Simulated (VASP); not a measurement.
# MoSe2 on 4 metals, part 2 of 3

How strongly do Au, Ag, Al and Pt bind MoSe2, and where do they put its Fermi level?

VASP 6.6.1, plane waves and PAW; the level of theory is named at each step.

So far: Set-up; Relax the free sheet, optB86b-vdW; Levels of the free sheet, optB86b-vdW; Relax the metal slab, optB86b-vdW.

## Step 5: Work function of the metal, optB86b-vdW

Level: optB86b-vdW; plane waves and PAW (Au).

File INCAR:

```
SYSTEM = Au
PREC = Normal
ENCUT = 330
EDIFF = 1E-06
NELM = 120
ISMEAR = 1
SIGMA = 0.1
LREAL = Auto
ALGO = Fast
GGA = MK
AGGAC = 0
LUSE_VDW = .TRUE.
PARAM1 = 0.1234
PARAM2 = 1
LASPH = .TRUE.
NBANDS = 109
LORBIT = 11
LWAVE = .FALSE.
LCHARG = .FALSE.
KPAR = 4
IDIPOL = 3
LDIPOL = .TRUE.
DIPOL = 0.5 0.5 0.384
LVHAR = .TRUE.
LVACPOTAV = .TRUE.
NEDOS = 1500
```

File POSCAR:

```
Au
1.0
    4.9370396100      2.8504011480      0.0000000000
   -4.9370396100      2.8504011480      0.0000000000
    0.0000000000      0.0000000000     30.1902507420
Au
16
Selective dynamics
Direct
    0.0000000000      0.0000000000      0.2649862060  F F F
    0.0000000000      0.5000000000      0.2649862060  F F F
    0.5000000000      0.0000000000      0.2649862060  F F F
    0.5000000000      0.5000000000      0.2649862060  F F F
    0.1666666670      0.3333333330      0.3437445170  F F F
    0.1666666670      0.8333333330      0.3437445170  F F F
    0.6666666670      0.3333333330      0.3437445170  F F F
    0.6666666670      0.8333333330      0.3437445170  F F F
    0.3333333330      0.1666666670      0.4237238695  T T T
    0.3333333330      0.6666666670      0.4237238695  T T T
    0.8333333330      0.1666666670      0.4237238695  T T T
    0.8333333330      0.6666666670      0.4237238695  T T T
    0.0000000000      0.0000000000      0.5054785591  T T T
    0.0000000000      0.5000000000      0.5054785591  T T T
    0.5000000000      0.0000000000      0.5054785591  T T T
    0.5000000000      0.5000000000      0.5054785591  T T T
```

File KPOINTS:

```
Automatic mesh
0
Gamma
9 9 1
0 0 0
```

Potentials, in the order of the species: Au (PBE family, release 64).

Command:

```bash
$ mpirun -np 4 vasp_std
```

Output:

```text
[... set-up lines as in an earlier step ...]
 entering main loop
       N       E                     dE             d eps       ncg     rms          rms(c)
DAV:   1     0.106282713107E+04    0.10628E+04   -0.60088E+04  2640   0.948E+02
DAV:   2     0.555523182894E+02   -0.10073E+04   -0.92008E+03  3216   0.234E+02
DAV:   3    -0.118235249359E+02   -0.67376E+02   -0.64504E+02  2952   0.577E+01
DAV:   4    -0.134007465879E+02   -0.15772E+01   -0.15683E+01  3272   0.896E+00
[...]
RMM:  25    -0.886045263244E+01   -0.16171E-04   -0.95984E-07  1750   0.518E-03    0.578E-04
RMM:  26    -0.886045730607E+01   -0.46736E-05   -0.17074E-07  1696   0.183E-03    0.356E-04
RMM:  27    -0.886045807925E+01   -0.77317E-06   -0.50677E-08  1459   0.113E-03
 [... a notice as in an earlier step ...]

   1 F= -.88604581E+01 E0= -.88571854E+01  d E =-.981790E-02
```

The job ended after 12 min (4 MPI ranks of AMD EPYC 7R43, shared host; peak memory 4.3 GiB; 46 min of CPU time).

Parts of OUTCAR (step 5):

```text
  Total       -2.5253256     -2.5253256      3.6649731      0.0000000      0.0000000      0.0000000
  in kB       -4.7616629     -4.7616629      6.9105413      0.0000000      0.0000000      0.0000000
  external PRESSURE =      -0.8709282 kB  Pullay stress =       0.0000000 kB

 POSITION                                       TOTAL-FORCE (eV/Angst)
 -----------------------------------------------------------------------------------
      0.00000      0.00000      8.00000         0.000000      0.000000     -0.404233
     -2.46852      1.42520      8.00000         0.000000     -0.000000     -0.404233
      2.46852      1.42520      8.00000         0.000000      0.000000     -0.404233
      0.00000      2.85040      8.00000         0.000000     -0.000000     -0.404233
     -0.82284      1.42520     10.37773         0.000000      0.000000      0.299437
     -3.29136      2.85040     10.37773        -0.000000     -0.000000      0.299437
      1.64568      2.85040     10.37773        -0.000000     -0.000000      0.299437
     -0.82284      4.27560     10.37773        -0.000000      0.000000      0.299437
      0.82284      1.42520     12.79233         0.000000      0.000000      0.041064
     -1.64568      2.85040     12.79233         0.000000     -0.000000      0.041064
      3.29136      2.85040     12.79233         0.000000      0.000000      0.041064
      0.82284      4.27560     12.79233        -0.000000     -0.000000      0.041064
      0.00000      0.00000     15.26052         0.000000     -0.000000      0.063732
     -2.46852      1.42520     15.26052        -0.000000     -0.000000      0.063732
      2.46852      1.42520     15.26052        -0.000000     -0.000000      0.063732
      0.00000      2.85040     15.26052        -0.000000      0.000000      0.063732
 -----------------------------------------------------------------------------------
    total drift:                               -0.000009      0.000000     -0.009929

  FREE ENERGIE OF THE ION-ELECTRON SYSTEM (eV)
  ---------------------------------------------------
  free  energy   TOTEN  =        -8.8604580792 eV

  energy  without entropy=       -8.8506401783  energy(sigma->0) =       -8.85718545

[... 1 part as in an earlier step ...]

[... 2 further parts left out ...]
[key lines of the parts left out:]
E-fermi :  -0.7013
```

Numbers from this step:

| Quantity | Value |
| --- | --- |
| energy(sigma→0) of the program | -8.8572 eV |
| work function, upper and lower side | 5.46, 5.40 eV |

VASP warns that it found no field-free region by its own threshold; the planar potential, read 60 % of the way from the top atom to the cell's edge, stands at 5.46 eV above the Fermi level.

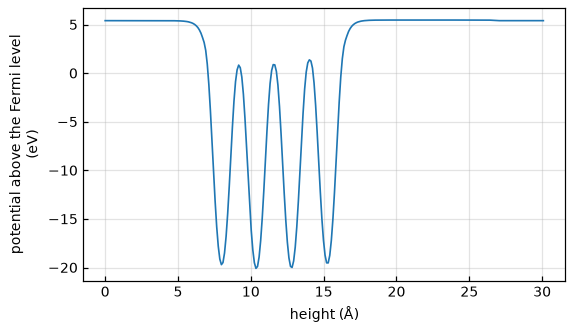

Planar average of the electrostatic potential. The step near the cell's edge is that of the dipole correction.

## Step 6: Relax the contact, optB86b-vdW

The sheet is set on the slab and relaxes with the two upper layers.

The last run ended short of its force threshold; its geometry was taken on because the forces on the free atoms were under 0.12 eV/Å.

Level: optB86b-vdW, no spin polarisation; plane waves and PAW (Au, Mo_sv, Se).

System, named by how it was started: MoSe2 on Au. The cell holds 25 atoms: 16 Au, 3 Mo and 6 Se. Cell: a = 5.701 Å, b = 5.701 Å, c = 30.190 Å, α = 90.0°, β = 90.0°, γ = 120.0°. It derives from MoSe2. MoSe2 on 4 layers of Au, the metal strained to the sheet. Vacuum lies along c.

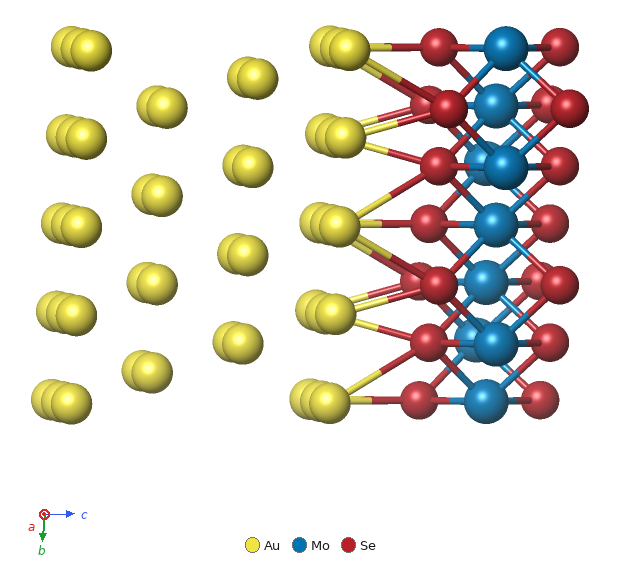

The cell at the end of this step (gold yellow, molybdenum blue, selenium red). 1×2×1 cells are drawn. Some periodic images of atoms are drawn too.

File INCAR:

```
SYSTEM = Mo3Au16Se6
PREC = Normal
ENCUT = 330
EDIFF = 1E-05
NELM = 120
ISMEAR = 1
SIGMA = 0.1
LREAL = Auto
ALGO = Fast
GGA = MK
AGGAC = 0
LUSE_VDW = .TRUE.
PARAM1 = 0.1234
PARAM2 = 1
LASPH = .TRUE.
NBANDS = 148
LORBIT = 11
LWAVE = .FALSE.
LCHARG = .FALSE.
KPAR = 4
IBRION = 2
NSW = 50
ISIF = 2
EDIFFG = -0.03
POTIM = 0.5
MAXMIX = 40
IDIPOL = 3
LDIPOL = .TRUE.
DIPOL = 0.5 0.5 0.48
```

File POSCAR:

```
Mo3Au16Se6
1.0
    4.9370396100      2.8504011480      0.0000000000
   -4.9370396100      2.8504011480      0.0000000000
    0.0000000000      0.0000000000     30.1902507420
Au Mo Se
16 3 6
Selective dynamics
Direct
    0.0000000000      0.0000000000      0.2649862060  F F F
    0.0000000000      0.5000000000      0.2649862060  F F F
    0.5000000000      0.0000000000      0.2649862060  F F F
    0.5000000000      0.5000000000      0.2649862060  F F F
    0.1666666670      0.3333333330      0.3437445170  F F F
    0.1666666670      0.8333333330      0.3437445170  F F F
    0.6666666670      0.3333333330      0.3437445170  F F F
    0.6666666670      0.8333333330      0.3437445170  F F F
    0.3333333330      0.1666666670      0.4237238700  T T T
    0.3333333330      0.6666666670      0.4237238700  T T T
    0.8333333330      0.1666666670      0.4237238700  T T T
    0.8333333330      0.6666666670      0.4237238700  T T T
    0.0000000000      0.0000000000      0.5054785590  T T T
    0.0000000000      0.5000000000      0.5054785590  T T T
    0.5000000000      0.0000000000      0.5054785590  T T T
    0.5000000000      0.5000000000      0.5054785590  T T T
    0.3333333330      0.3333333330      0.6505096710  T T T
    0.6666666670      0.0000000000      0.6505096710  T T T
    0.0000000000      0.6666666670      0.6505096710  T T T
    0.3333333330      0.0000000000      0.5949114040  T T T
    0.6666666670      0.6666666670      0.5949114040  T T T
    0.0000000000      0.3333333330      0.5949114040  T T T
    0.3333333330      0.0000000000      0.7061079380  T T T
    0.6666666670      0.6666666670      0.7061079380  T T T
    0.0000000000      0.3333333330      0.7061079380  T T T
```

File KPOINTS:

```
Automatic mesh
0
Gamma
6 6 1
0 0 0
```

The projector-augmented-wave data sets are Au, Mo_sv and Se (PBE family, release 64).

Command:

```bash
$ mpirun -np 4 vasp_std
```

Output:

```text
[banner, memory and clock lines left out]
running    4 mpi-ranks, on    1 nodes
[...]
[... a notice as in an earlier step ...]

 [... a notice as in an earlier step ...]

 LDA part: xc-table for (Slater+PW92), standard interpolation
 POSCAR, INCAR and KPOINTS ok, starting setup
[...]
entering main loop
       N       E                     dE             d eps       ncg     rms          rms(c)
DAV:   1     0.159683919283E+04    0.15968E+04   -0.99510E+04  2592   0.107E+03
DAV:   2     0.445176166916E+02   -0.15523E+04   -0.14874E+04  2712   0.284E+02
DAV:   3    -0.553031309929E+02   -0.99821E+02   -0.95719E+02  2728   0.640E+01
DAV:   4    -0.591664310267E+02   -0.38633E+01   -0.37879E+01  3000   0.118E+01
[...]
RMM:  32    -0.512867134721E+02   -0.44354E-04   -0.16797E-04  2457   0.243E-02    0.528E-02
RMM:  33    -0.512868829834E+02   -0.16951E-03   -0.60614E-05  1989   0.158E-02    0.330E-02
RMM:  34    -0.512868900666E+02   -0.70832E-05   -0.39089E-05  1720   0.123E-02
   1 F= -.51286890E+02 E0= -.51276226E+02  d E =-.512869E+02
[... from here on, the cycles between the ionic steps are left out ...]
   2 F= -.51299357E+02 E0= -.51288940E+02  d E =-.124667E-01
   3 F= -.51310472E+02 E0= -.51300586E+02  d E =-.235824E-01
   4 F= -.51319144E+02 E0= -.51309466E+02  d E =-.867186E-02
   5 F= -.51322001E+02 E0= -.51312477E+02  d E =-.115284E-01
   6 F= -.51319769E+02 E0= -.51310589E+02  d E =-.929684E-02
   7 F= -.51322449E+02 E0= -.51313010E+02  d E =-.119770E-01
   8 F= -.51328695E+02 E0= -.51319398E+02  d E =-.624537E-02
   9 F= -.51333508E+02 E0= -.51324382E+02  d E =-.110587E-01
  10 F= -.51336651E+02 E0= -.51327927E+02  d E =-.142020E-01
  11 F= -.51340781E+02 E0= -.51331882E+02  d E =-.412913E-02
  12 F= -.51341401E+02 E0= -.51332433E+02  d E =-.474922E-02
  13 F= -.51343637E+02 E0= -.51334487E+02  d E =-.223671E-02
  14 F= -.51343752E+02 E0= -.51334548E+02  d E =-.235150E-02
[...]
hard stop encountered!  aborting job ...
[...]
|     The electronic self-consistency was not achieved in the given           |
[...]
soft stop encountered!  aborting job ...
  15 F= -.51345605E+02 E0= -.51336271E+02  d E =-.280023E-01
 deleting file STOPCAR
```

Wall time 67 min (4 MPI ranks); peak memory 4.4 GiB.

Read from the output:

| Item | Value |
| --- | --- |
| ionic steps | 15 |

## Step 7: Levels of the contact, optB86b-vdW

The shift of the core potential in the sheet carries its free levels over.

Level: optB86b-vdW, no spin polarisation; plane waves and PAW (Au, Mo_sv, Se).

File INCAR:

```
SYSTEM = Mo3Au16Se6
PREC = Normal
ENCUT = 330
EDIFF = 1E-06
NELM = 120
ISMEAR = 1
SIGMA = 0.1
LREAL = .FALSE.
ALGO = Fast
GGA = MK
AGGAC = 0
LUSE_VDW = .TRUE.
PARAM1 = 0.1234
PARAM2 = 1
LASPH = .TRUE.
NBANDS = 148
LORBIT = 11
LWAVE = .FALSE.
LCHARG = .TRUE.
KPAR = 4
IDIPOL = 3
LDIPOL = .TRUE.
DIPOL = 0.5 0.5 0.48
LVHAR = .TRUE.
LVACPOTAV = .TRUE.
NEDOS = 1500
```

File POSCAR:

```
Mo3Au16Se6
1.0
    4.9370396100      2.8504011480      0.0000000000
   -4.9370396100      2.8504011480      0.0000000000
    0.0000000000      0.0000000000     30.1902507420
Au Mo Se
16 3 6
Selective dynamics
Direct
    0.0000000000      0.0000000000      0.2649862060  F F F
    0.0000000000      0.5000000000      0.2649862060  F F F
    0.5000000000      0.0000000000      0.2649862060  F F F
    0.5000000000      0.5000000000      0.2649862060  F F F
    0.1666666670      0.3333333330      0.3437445170  F F F
    0.1666666670      0.8333333330      0.3437445170  F F F
    0.6666666670      0.3333333330      0.3437445170  F F F
    0.6666666670      0.8333333330      0.3437445170  F F F
    0.3335531275      0.1677791698      0.4225686852  T T T
    0.3333333330      0.6666666670      0.4229180915  T T T
    0.8322208302      0.1657739587      0.4225686852  T T T
    0.8342260413      0.6664468725      0.4225686852  T T T
    0.0000000000      0.0000000000      0.5025480794  T T T
    0.9999159406      0.4958084862      0.5032881621  T T T
    0.4958925456      0.0000840594      0.5032881621  T T T
    0.5041915138      0.5041074544      0.5032881621  T T T
    0.3331042597      0.3330768522      0.6524347205  T T T
    0.6669231478      0.0000274075      0.6524347205  T T T
    0.9999725925      0.6668957403      0.6524347205  T T T
    0.3342590049      0.0000171560      0.5968692794  T T T
    0.6657581511      0.6657409951      0.5968692794  T T T
    0.9999828440      0.3342418489      0.5968692794  T T T
    0.3336036682      0.9999516912      0.7080609090  T T T
    0.6663480230      0.6663963318      0.7080609090  T T T
    0.0000483088      0.3336519770      0.7080609090  T T T
```

File KPOINTS:

```
Automatic mesh
0
Gamma
9 9 1
0 0 0
```

Command:

```bash
$ mpirun -np 4 vasp_std
```

Output:

```text
[banner, memory and clock lines left out]
running    4 mpi-ranks, on    1 nodes
[...]
[... a notice as in an earlier step ...]

|                                                                             |
|               ----> ADVICE to this user running VASP <----                  |
|                                                                             |
|     You have a (more or less) 'large supercell' and for larger cells it     |
|     might be more efficient to use real-space projection operators.         |
|     Therefore, try LREAL= Auto in the INCAR file.                           |
|     Mind: For very accurate calculation, you might also keep the            |
|     reciprocal projection scheme (i.e. LREAL=.FALSE.).                      |
|                                                                             |

 [... a notice as in an earlier step ...]

 LDA part: xc-table for (Slater+PW92), standard interpolation
 POSCAR, INCAR and KPOINTS ok, starting setup
[...]
entering main loop
       N       E                     dE             d eps       ncg     rms          rms(c)
DAV:   1     0.159739421068E+04    0.15974E+04   -0.99593E+04  4856   0.106E+03
DAV:   2     0.432248530471E+02   -0.15542E+04   -0.14894E+04  5144   0.283E+02
DAV:   3    -0.556432688286E+02   -0.98868E+02   -0.95314E+02  5168   0.637E+01
DAV:   4    -0.592395656622E+02   -0.35963E+01   -0.35277E+01  5704   0.115E+01
[...]
RMM:  45    -0.515506434725E+02   -0.43767E-05   -0.44304E-07  2840   0.135E-03    0.808E-04
RMM:  46    -0.515506460425E+02   -0.25700E-05   -0.18486E-07  2367   0.104E-03    0.605E-04
RMM:  47    -0.515506469488E+02   -0.90636E-06   -0.84191E-08  1940   0.834E-04
 [... a notice as in an earlier step ...]

   1 F= -.51550647E+02 E0= -.51546245E+02  d E =-.132059E-01
```

It took 39 min on 4 MPI ranks; peak memory 5.3 GiB; 2.6 h of CPU time.

Parts of OUTCAR (step 7):

```text
  Total        1.9981338      1.9981338      6.0965027     -0.0000013     -0.0000000      0.0000000
  in kB        3.7676091      3.7676091     11.4953459     -0.0000024     -0.0000000      0.0000000
  external PRESSURE =       6.3435214 kB  Pullay stress =       0.0000000 kB

 POSITION                                       TOTAL-FORCE (eV/Angst)
 -----------------------------------------------------------------------------------
      0.00000      0.00000      8.00000         0.000000     -0.000000     -0.366540
     -2.46852      1.42520      8.00000         0.001885     -0.004944     -0.360434
      2.46852      1.42520      8.00000        -0.005224      0.000840     -0.360434
      0.00000      2.85040      8.00000         0.003339      0.004104     -0.360434
     -0.82284      1.42520     10.37773        -0.012823      0.008807      0.184224
     -3.29136      2.85040     10.37773         0.014038      0.006702      0.184224
      1.64568      2.85040     10.37773         0.000000     -0.000000      0.149581
     -0.82284      4.27560     10.37773        -0.001215     -0.015509      0.184224
      0.81843      1.42900     12.75745         0.003916      0.009685      0.028144
     -1.64568      2.85040     12.76800         0.000000     -0.000000      0.013531
      3.29027      2.84469     12.75745        -0.010345     -0.001451      0.028144
      0.82833      4.27752     12.75745         0.006429     -0.008234      0.028144
      0.00000      0.00000     15.17205         0.000000     -0.000000      0.093017
      2.48880      4.26341     15.19440        -0.016460      0.010048      0.099855
[...]
-----------------------------------------------------------------------------------
    total drift:                                0.000001     -0.000028     -0.008582

  FREE ENERGIE OF THE ION-ELECTRON SYSTEM (eV)
  ---------------------------------------------------
  free  energy   TOTEN  =       -51.5506469488 eV

  energy  without entropy=      -51.5374410418  energy(sigma->0) =      -51.54624498

[... 1 part as in an earlier step ...]

[... 2 further parts left out ...]
[key lines of the parts left out:]
E-fermi :   2.0799
```

Read from the output:

| Property | Result |
| --- | --- |
| energy(sigma→0) of the program | -51.5462 eV |
| work function, upper and lower side | 4.66, 5.49 eV |

VASP warns that it found no field-free region by its own threshold; the planar potential, read 60 % of the way from the top atom to the cell's edge, stands at 4.67 eV above the Fermi level.

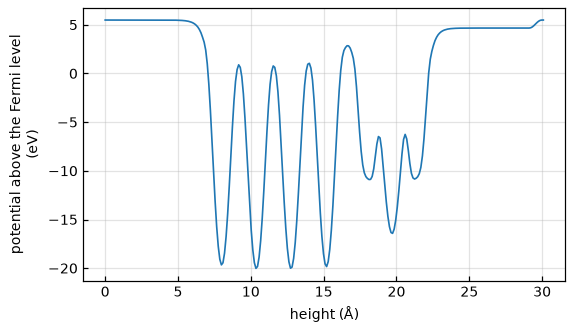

Planar average of the electrostatic potential. The step near the cell's edge is that of the dipole correction.

(Part 2 of 3 ends here.)

[Lines on the potential files, build, host, timing and source positions are cut from VASP's logs without a mark.]

[Logs are printed without paths, hosts, clocks, repeated set-up lines and the standing remarks that a program may print on its own settings, such as how far it seeks lower states.]

[Hosts, paths, dates, database ids (printed as entryN), source tags and the programs' standing remarks are cut or masked in the printed files.]

[In band tables of VASP the shares of atoms and orbitals are scaled to a sum of 1 inside the atoms' spheres.]
